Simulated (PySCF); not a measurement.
## Electronic structure of C5H9N (SMILES CCC[C@H]1C=N1) in real space

```json
{"atom": "C", "x (Å)": "-2.4816", "y (Å)": "0.2615", "z (Å)": "-0.1161"}
{"atom": "C", "x (Å)": "-1.0852", "y (Å)": "0.1540", "z (Å)": "-0.7174"}
{"atom": "C", "x (Å)": "-0.1351", "y (Å)": "-0.6347", "z (Å)": "0.2299"}
{"atom": "C", "x (Å)": "1.2679", "y (Å)": "-0.3231", "z (Å)": "-0.1587"}
{"atom": "C", "x (Å)": "2.3912", "y (Å)": "0.1293", "z (Å)": "0.6671"}
{"atom": "N", "x (Å)": "2.5161", "y (Å)": "-1.0791", "z (Å)": "0.2531"}
{"atom": "H", "x (Å)": "-2.8550", "y (Å)": "-0.7759", "z (Å)": "0.1501"}
{"atom": "H", "x (Å)": "-3.1963", "y (Å)": "0.8787", "z (Å)": "-0.7496"}
{"atom": "H", "x (Å)": "-2.3301", "y (Å)": "0.6685", "z (Å)": "0.9080"}
{"atom": "H", "x (Å)": "-1.0383", "y (Å)": "-0.3511", "z (Å)": "-1.6487"}
{"atom": "H", "x (Å)": "-0.6516", "y (Å)": "1.0897", "z (Å)": "-0.8011"}
{"atom": "H", "x (Å)": "-0.2806", "y (Å)": "-0.2140", "z (Å)": "1.2796"}
{"atom": "H", "x (Å)": "-0.3792", "y (Å)": "-1.6997", "z (Å)": "0.1309"}
{"atom": "H", "x (Å)": "1.3418", "y (Å)": "-0.0613", "z (Å)": "-1.2099"}
{"atom": "H", "x (Å)": "2.9029", "y (Å)": "0.9254", "z (Å)": "1.2450"}
```

Geometry: GFN2-xTB, MD frame at 250 fs, 400 K.

Method: PBE0/pcSseg-1, SCF density, gas phase, non-relativistic (PySCF).

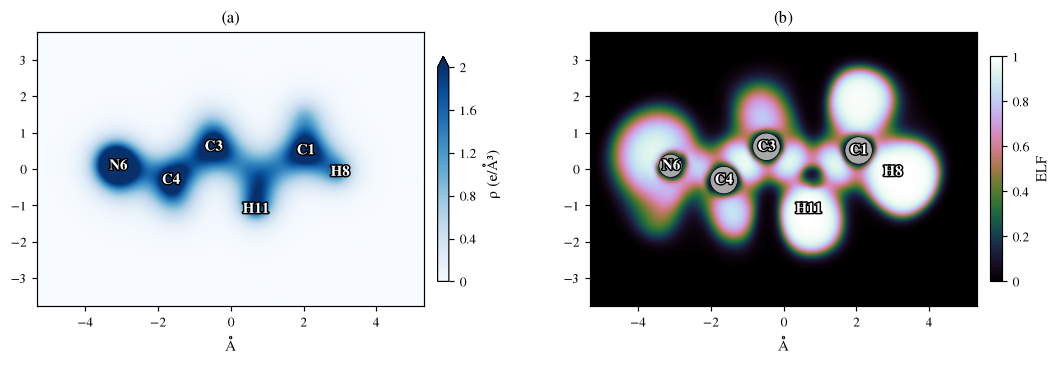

Figure 1. (a) electron density; (b) ELF on the plane of atoms C3, C4 and N6. Grey discs cover the atomic cores in the ELF map.

Q: Describe what can be read from this map.

A: Atoms in the plane: C, N and H. C–C (1.49 Å): ρ at the midpoint is about 1.8 e/Å³; the ELF peaks at about 0.95 between the atoms (localised, covalent bonding). The ELF also peaks beside N6, away from the bonds: lone-pair regions.

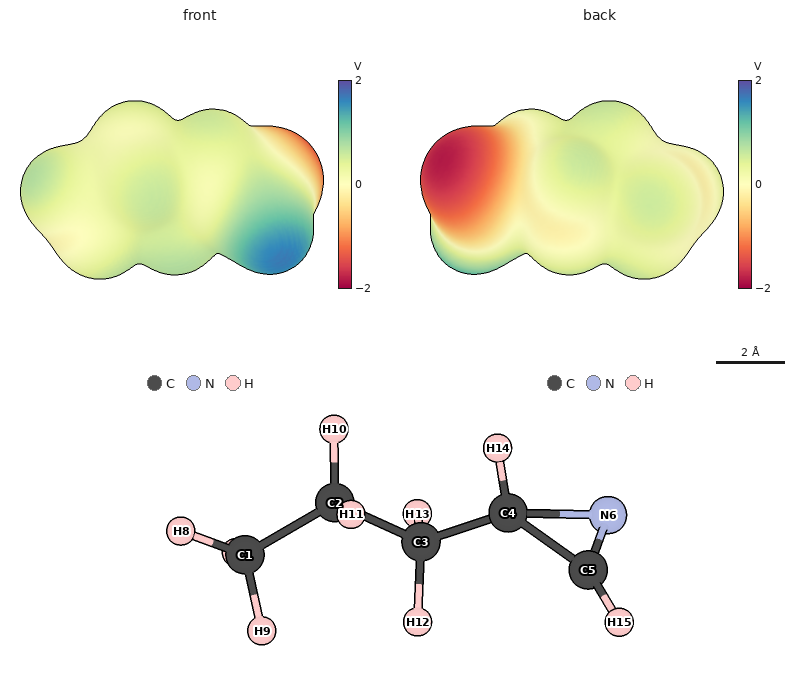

Figure 2. The electrostatic potential painted on the density surface at 0.002 e/bohr³, seen from the front and from behind; the colour scale runs from red (negative) to blue (positive). The bare structure is drawn below in the same view.

Q: Where is the surface potential most negative and most positive?

A: The most negative region (about −1.8 V) lies over N6, the most positive (about +1.7 V) over H15. N6 is a likely acceptor of a hydrogen bond.

Timing: the PBE0/pcSseg-1 NMR shielding run behind this (15 atoms in its input) took 11 s (wall time) on one thread of AMD EPYC 9B45, with a peak memory of 0.7 GiB. The host was shared with other jobs, which can slow a run.
